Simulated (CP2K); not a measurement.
**SiHSClF (SMILES F[Si](S)Cl): a chain of runs**

Wanted: a geometry optimisation (doublet SiHSClF, IPEA1-xTB), then energy and forces (singlet SiHSClF+, IPEA1-xTB), then a structure relaxation (singlet SiHSClF+, IPEA1-xTB), then energy and gradient (doublet SiHSClF, IPEA1-xTB) of ClFHSSi. 

The results are computed with CP2K 2026.2.

4 further runs of the same task are left out: 4 set aside as unsound or not needed.

### 1 The structure to begin with

SiHSClF has 5 atoms, charge 0, and is taken as a doublet. SMILES: `F[Si](S)Cl`. The coordinates come from a PBE0-D4/def2-TZVP relaxation. This is one conformer, not always the lowest. The run starts from this shape.

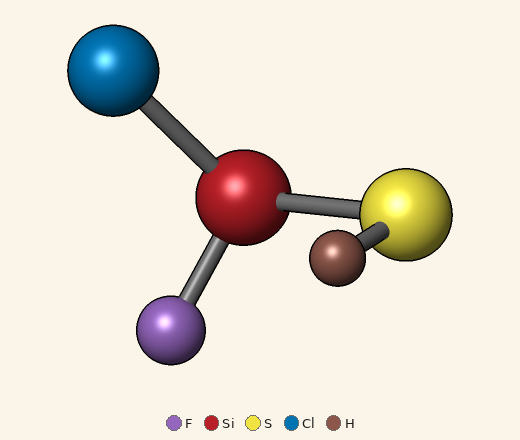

Viewed from a chosen angle; fluorine purple, silicon red, sulfur yellow, chlorine blue, hydrogen brown.

### 2 A geometry optimisation at IPEA1-xTB (run 1)

File gas.inp:

```
&GLOBAL
  PROJECT_NAME gas
  RUN_TYPE GEO_OPT
  PRINT_LEVEL LOW
&END

&FORCE_EVAL
  METHOD Quickstep
  &DFT
    CHARGE 0
    MULTIPLICITY 2
    UKS T
    # Quickstep
    &QS
      METHOD XTB
      EPS_DEFAULT 1.0E-10
      &XTB
        GFN_TYPE TBLITE
        &TBLITE
          METHOD IPEA1
        &END
        CHECK_ATOMIC_CHARGES F
      &END
    &END
    # cluster boundary conditions
    &POISSON
      PERIODIC NONE
      POISSON_SOLVER ANALYTIC
    &END
    # self-consistent field
    &SCF
      SCF_GUESS ATOMIC
      EPS_SCF 1.0E-07
      MAX_SCF 150
      ADDED_MOS 4
      &DIAGONALIZATION
        ALGORITHM STANDARD
      &END
      &MIXING
        METHOD DIRECT_P_MIXING
        ALPHA 0.4
      &END
      &SMEAR ON
        METHOD FERMI_DIRAC
        ELECTRONIC_TEMPERATURE [K] 300
      &END
    &END
    &PRINT
      &MOMENTS
        PERIODIC F
        REFERENCE COM
        MAX_MOMENT 1
      &END
      &MULLIKEN OFF
      &END
      &HIRSHFELD OFF
      &END
    &END
  &END
  &SUBSYS
    # vacuum box
    &CELL
      ABC [angstrom] 10.9 10.8 10.1
      PERIODIC NONE
    &END
    &COORD
      F      1.365900     0.779800    -0.805000
      Si     0.179200    -0.285900    -0.810900
      S     -1.537100     0.537800     0.134500
      Cl     0.909900    -1.928000     0.170400
      H     -0.867900     0.822600     1.269700
    &END
    &TOPOLOGY
      &CENTER_COORDINATES
      &END
    &END
  &END
&END

# ionic moves
&MOTION
  &GEO_OPT
    OPTIMIZER LBFGS
    MAX_ITER 100
    MAX_FORCE 4.5E-04
    RMS_FORCE 3.0E-04
  &END
  # extra output
  &PRINT
    &TRAJECTORY
      &EACH
        GEO_OPT 1
      &END
    &END
    &FORCES ON
      &EACH
        GEO_OPT 1
      &END
    &END
    &RESTART OFF
    &END
    &RESTART_HISTORY OFF
    &END
  &END
&END
```

Started as:

```console
OMP_NUM_THREADS=1 cp2k.psmp -i gas.inp -o gas.out
```

What it wrote:

```text
CP2K| version string:                                       CP2K version 2026.2
 CP2K| Input file name                                                   gas.inp

 GLOBAL| Basis set file name                                           BASIS_SET
 GLOBAL| Potential file name                                           POTENTIAL
 GLOBAL| Coordinate file name                                      __STD_INPUT__
 GLOBAL| Method name                                                        CP2K
 GLOBAL| Project name                                                        gas
 GLOBAL| Run type                                                        GEO_OPT
 GLOBAL| FFT library                                                       FFTW3
 GLOBAL| Diagonalization library                                       ScaLAPACK
 GLOBAL| Global print level                                                  LOW
 GLOBAL| Total number of message passing processes                             1
 GLOBAL| Number of threads for this process                                    1
 GLOBAL| CPU model name                                            AMD EPYC 7B13

 GENERATE|  Preliminary Number of Bonds generated:                             0
 GENERATE|  Achieved consistency in connectivity generation.

                  #####   #####        #     #   #     #       #
                 #     # #     #      #    ##### #     #   # #####  ####
                 #     # #           #       #   ###   #       #   #    #
                 #     #  #####     #        #   #  #  #   #   #   ######
                 #   # #       #   #         #   #   # #   #   #   #
                 #    #  #     #  #          #   #  #  # # #   #    #   #
                  #### #  #####  #           #   ###   ##  #   #     ###

                                   IPEA1-xTB
                                 Version 0.0

 TOTAL NUMBERS AND MAXIMUM NUMBERS

  Total number of            - Atomic kinds:                                   5
                             - Atoms:                                          5
                             - Shell sets:                                    14
                             - Shells:                                        14
                             - Primitive Cartesian functions:                 80
                             - Cartesian basis functions:                     37
                             - Spherical basis functions:                     34

  Maximum angular momentum of the orbital basis functions:                     2

 SCF PARAMETERS         Density guess:                                    ATOMIC
                        --------------------------------------------------------
                        max_scf:                                             150
                        max_scf_history:                                       0
                        max_diis:                                              4
                        --------------------------------------------------------
                        eps_scf:                                        1.00E-07
                        eps_scf_history:                                0.00E+00
                        eps_diis:                                       1.00E-01
                        eps_eigval:                                     1.00E-05
                        --------------------------------------------------------
                        level_shift [a.u.]:                             0.000000
                        added MOs                                        21    4
                        --------------------------------------------------------
                        Mixing method:                           DIRECT_P_MIXING
                        --------------------------------------------------------
                        Smear method:                                FERMI_DIRAC
                        Electronic temperature [K]:                        300.0
                        Electronic temperature [a.u.]:                  9.50E-04
                        Accuracy threshold:                             1.00E-10
                        --------------------------------------------------------
                        No outer SCF

 *******************************************************************************
 ***                     STARTING GEOMETRY OPTIMIZATION                      ***
 ***                                 L-BFGS                                  ***
 *******************************************************************************

 L-BFGS| RUNNING THE L-BFGS-B CODE
 L-BFGS| Machine precision = 2.220D-16

 L-BFGS| N =           15    M =            5
 L-BFGS| This problem is unconstrained.

 L-BFGS| At X0         0 variables are exactly at the bounds

 --------------------------
 OPTIMIZATION STEP:      1
 --------------------------

 Extrapolation method: initial_guess

 Spin 1

 Number of electrons:                                                         13
 Number of occupied orbitals:                                                 13
 Number of molecular orbitals:                                                34

 Spin 2

 Number of electrons:                                                         12
 Number of occupied orbitals:                                                 12
 Number of molecular orbitals:                                                16

 Number of orbital functions:                                                 34
 Number of independent orbital functions:                                     34

 SCF WAVEFUNCTION OPTIMIZATION

[... 21 lines left out ...]
  *** SCF run converged in    18 steps ***
[... 62 lines left out ...]
  Electrostatic energy:                                         0.02330860724613
[... 60 lines left out ...]
  Electronic entropic energy:                                  -0.00000460678559
[... 77 lines left out ...]
  *** SCF run converged in    10 steps ***
[... 37 lines left out ...]
 OPT| RMS step size is converged                                              NO
[... 62 lines left out ...]
 TB_DIPOLE| Moment [Debye]         -0.76301353      -0.36874026       0.21092498
[... 76 lines left out ...]
  Fermi energy:                                                -0.33632695104702
[... 77 lines left out ...]
  Core Hamiltonian energy:                                    -16.20212649208050
[... 38 lines left out ...]
 OPT| Convergence limit for maximum gradient                        0.0004500000
[... 60 lines left out ...]
 TB_DIPOLE| Derivative [a.u.]       0.00000000       0.00000000       0.00000000
[... 77 lines left out ...]
  Total energy:                                               -16.12218232647357
[... 77 lines left out ...]
  Repulsive potential energy:                                   0.06683005547883
[... 38 lines left out ...]
 OPT| Maximum gradient is converged                                           NO
[... 70 lines left out ...]
 OPT| Total energy [hartree]                                      -16.1224637520
[... 70 lines left out ...]
  Total energy (extrapolated to T->0):                        -16.12266441157218
[... 77 lines left out ...]
  Electrostatic energy:                                         0.01884829509381
[... 57 lines left out ...]
  Electronic entropic energy:                                  -0.00000595700254
[... 77 lines left out ...]
  *** SCF run converged in    10 steps ***
[... 37 lines left out ...]
 OPT| RMS step size is converged                                              NO
[... 65 lines left out ...]
 TB_DIPOLE| Moment [Debye]         -0.67820245      -0.03035055      -0.15454943
[... 69 lines left out ...]
 OPT| Convergence limit for maximum step size                       0.0030000000
[... 66 lines left out ...]
 TB_DIPOLE| Dipole type                                             non-periodic
[... 67 lines left out ...]
  Total energy (extrapolated to T->0):                        -16.12672997072882
[... 77 lines left out ...]
  Electrostatic energy:                                         0.01796237189287
[... 40 lines left out ...]
 OPT| Convergence limit for RMS gradient                            0.0003000000
[... 73 lines left out ...]
 OPT| Convergence limit for maximum step size                       0.0030000000
[... 65 lines left out ...]
 TB_DIPOLE| Dipole type                                             non-periodic
[... 76 lines left out ...]
  Self-consistent dispersion energy:                            0.00000000000000
[... 40 lines left out ...]
 OPT| RMS gradient is converged                                               NO
[... 73 lines left out ...]
 OPT| Maximum step size is converged                                          NO
[... 66 lines left out ...]
 TB_DIPOLE| Ref. Point [Bohr]      10.79276153      10.21258238       8.86888480
[... 76 lines left out ...]
  Non-self consistent dispersion energy:                       -0.00199712155451
[... 66 lines left out ...]
  Step     Update method      Time    Convergence         Total energy    Change
[... 49 lines left out ...]
 OPT| Convergence limit for RMS step size                           0.0015000000
[... 63 lines left out ...]
 TB_DIPOLE| Moment [a.u.]          -0.41885001       0.13781877      -0.26691976
[... 77 lines left out ...]
  Electronic entropic energy:                                  -0.00000733573098
[... 57 lines left out ...]
  Total energy (extrapolated to T->0):                        -16.12817925205215
[... 75 lines left out ...]
  Electrostatic energy:                                         0.01796879947972
[... 40 lines left out ...]
 OPT| Convergence limit for RMS gradient                            0.0003000000
[... 72 lines left out ...]
 OPT| Convergence limit for maximum step size                       0.0030000000
[... 65 lines left out ...]
 TB_DIPOLE| Dipole type                                             non-periodic
[... 75 lines left out ...]
  Self-consistent dispersion energy:                            0.00000000000000
[... 56 lines left out ...]
  Fermi energy:                                                -0.33111103501526
[... 1 line left out ...]
  Total energy:                                               -16.12823023040445
  Total energy (extrapolated to T->0):                        -16.12822642966567

 TB_DIPOLE| Dipole type                                             non-periodic
 TB_DIPOLE| Ref. Point [Bohr]      10.82067564      10.22009474       8.87898013
 TB_DIPOLE| Moment [a.u.]          -0.44122365       0.16368708      -0.25898293
 TB_DIPOLE| Moment [Debye]         -1.12147854       0.41605102      -0.65826889
 TB_DIPOLE| Derivative [a.u.]       0.00000000       0.00000000       0.00000000

 ENERGY| Total FORCE_EVAL ( QS ) energy [hartree]            -16.128230230404455

 L-BFGS| At iterate   35    f= -1.61282D+01    |proj g|=  3.62928D-04

 OPT| **************************************************************************
 OPT| Step number                                                             35
 OPT| Optimization method                                                  LBFGS
 OPT| Total energy [hartree]                                      -16.1282302304
 OPT| Effective energy change [hartree]                            -0.0000010134
 OPT| Decrease in energy                                                     YES
 OPT| Used time [s]                                                        0.080
 OPT|
 OPT| Maximum step size                                             0.0016796105
 OPT| Convergence limit for maximum step size                       0.0030000000
 OPT| Maximum step size is converged                                         YES
 OPT|
 OPT| RMS step size                                                 0.0010688014
 OPT| Convergence limit for RMS step size                           0.0015000000
 OPT| RMS step size is converged                                             YES
 OPT|
 OPT| Maximum gradient                                              0.0003629282
 OPT| Convergence limit for maximum gradient                        0.0004500000
 OPT| Maximum gradient is converged                                          YES
 OPT|
 OPT| RMS gradient                                                  0.0001393155
 OPT| Convergence limit for RMS gradient                            0.0003000000
 OPT| RMS gradient is converged                                              YES
 OPT| **************************************************************************
 OPT| Estimated peak process memory after this step [MiB]                    193

 *******************************************************************************
 ***                    GEOMETRY OPTIMIZATION COMPLETED                      ***
 *******************************************************************************

 write_final_structure: Optimization converged, writing XYZ file gladly:
  gas-FINAL-1_35.xyz

 write_final_structure: Optimization converged, writing CIF file gladly:
  gas-FINAL-1_35.cif

 write_final_structure: Done!

                    Reevaluating energy at the minimum

 Extrapolation method: ASPC

 Spin 1

 Number of electrons:                                                         13
 Number of occupied orbitals:                                                 13
 Number of molecular orbitals:                                                34

 Spin 2

 Number of electrons:                                                         12
 Number of occupied orbitals:                                                 13
 Number of molecular orbitals:                                                16

 Number of orbital functions:                                                 34
 Number of independent orbital functions:                                     34

 SCF WAVEFUNCTION OPTIMIZATION

  Step     Update method      Time    Convergence         Total energy    Change
  ------------------------------------------------------------------------------
     1 TBLite/Diag 0.40E+00    0.0     0.00163844       -16.1282302304 -1.61E+01
     2 TBLite/Diag 0.40E+00    0.0     7.7271E-09       -16.1282302304  7.11E-15

  *** SCF run converged in     2 steps ***

  Core Hamiltonian energy:                                    -16.21127196672253
  Repulsive potential energy:                                   0.07117559220038
  Electrostatic energy:                                         0.01792270879554
  Self-consistent dispersion energy:                            0.00000000000000
  Non-self consistent dispersion energy:                       -0.00199837277878
  Correction for halogen bonding:                               0.00000000000000
  Electronic entropic energy:                                  -0.00000760147415
  Fermi energy:                                                -0.33111103505019

  Total energy:                                               -16.12823023040445
  Total energy (extrapolated to T->0):                        -16.12822642966738

 TB_DIPOLE| Dipole type                                             non-periodic
 TB_DIPOLE| Ref. Point [Bohr]      10.82067564      10.22009474       8.87898013
 TB_DIPOLE| Moment [a.u.]          -0.44122363       0.16368707      -0.25898296
 TB_DIPOLE| Moment [Debye]         -1.12147850       0.41605099      -0.65826896
 TB_DIPOLE| Derivative [a.u.]       0.00000000       0.00000000       0.00000000

 ENERGY| Total FORCE_EVAL ( QS ) energy [hartree]            -16.128230230404448

 MEMORY| Estimated peak process memory [MiB]                                 193

 -------------------------------------------------------------------------------
 -                                                                             -
 -                                T I M I N G                                  -
 -                                                                             -
 -------------------------------------------------------------------------------
 SUBROUTINE                       CALLS  ASD         SELF TIME        TOTAL TIME
                                MAXIMUM       AVERAGE  MAXIMUM  AVERAGE  MAXIMUM
 CP2K                                 1  1.0    0.004    0.004    1.767    1.767
 cp_geo_opt                           1  2.0    0.000    0.000    1.754    1.754
 geoopt_lbfgs                         1  3.0    0.001    0.001    1.754    1.754
 cp_eval_at                          42  5.0    0.004    0.004    1.741    1.741
 cp_opt_gopt_step                    35  4.0    0.004    0.004    1.738    1.738
 qs_forces                           41  6.0    0.003    0.003    1.722    1.722
 qs_energies                         42  7.0    0.001    0.001    1.597    1.597
 scf_env_do_scf                      42  8.0    0.001    0.001    1.191    1.191
 scf_env_do_scf_inner_loop          411  9.0    0.026    0.026    1.188    1.188
 qs_scf_new_mos                     411 10.0    0.004    0.004    1.077    1.077
 cp_dbcsr_plus_fm_fm_t              988 11.8    0.008    0.008    0.632    0.632
 calculate_dm_sparse                906 11.0    0.003    0.003    0.584    0.584
 dbcsr_multiply_generic            1378 13.0    0.030    0.030    0.581    0.581
 make_m2s                          2756 14.0    0.018    0.018    0.325    0.325
 init_scf_run                        42  8.0    0.000    0.000    0.313    0.313
 -------------------------------------------------------------------------------

 -------------------------------------------------------------------------------
```

Wall time 2.7 s (1 thread of AMD EPYC 7B13 (Zen 3), shared host); peak memory 0.19 GiB.

Step by step:

| step | energy from the first frame kept (eV) | largest force (eV/Å) |
| --- | --- | --- |
| 1 | 0.0000 | 0.8215 |
| 3 | -0.0109 | 0.0742 |
| 5 | -0.0121 | 0.1197 |
| 7 | -0.0156 | 0.1509 |
| 9 | -0.0233 | 0.3702 |
| 11 | -0.0350 | 0.4287 |
| 13 | -0.0512 | 0.4513 |
| 15 | -0.0751 | 0.6858 |
| 17 | -0.0963 | 0.4529 |
| 19 | -0.1111 | 1.0106 |
| 21 | -0.1395 | 0.3643 |
| 23 | -0.1581 | 0.2790 |
| 25 | -0.1687 | 0.3975 |
| 27 | -0.1729 | 0.1304 |
| 29 | -0.1761 | 0.1416 |
| 31 | -0.1789 | 0.1558 |
| 33 | -0.1799 | 0.0447 |
| 35 | -0.1802 | 0.0214 |
| 36 | -0.1802 | 0.0214 |

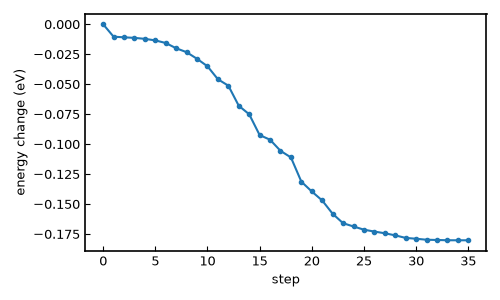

Energy along the run.

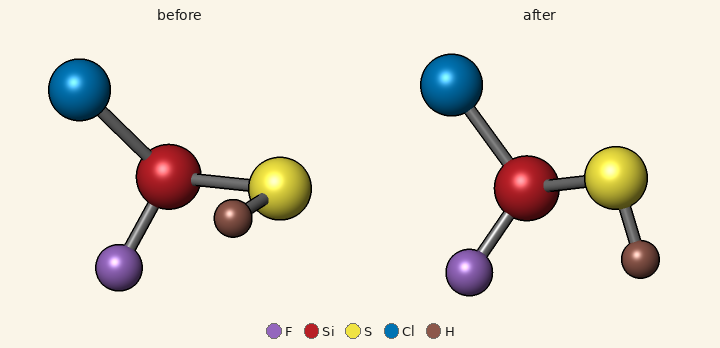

Before and after, at one scale.

After the run. Bond lengths: F1–Si2 1.576 Å, Si2–S3 2.080 Å, Si2–Cl4 1.964 Å, S3–H5 1.306 Å. Angles: F1–Si2–S3 110.7°, F1–Si2–Cl4 109.6°, S3–Si2–Cl4 109.7°, Si2–S3–H5 96.0°.

(Part 1 of 3 ends here.)
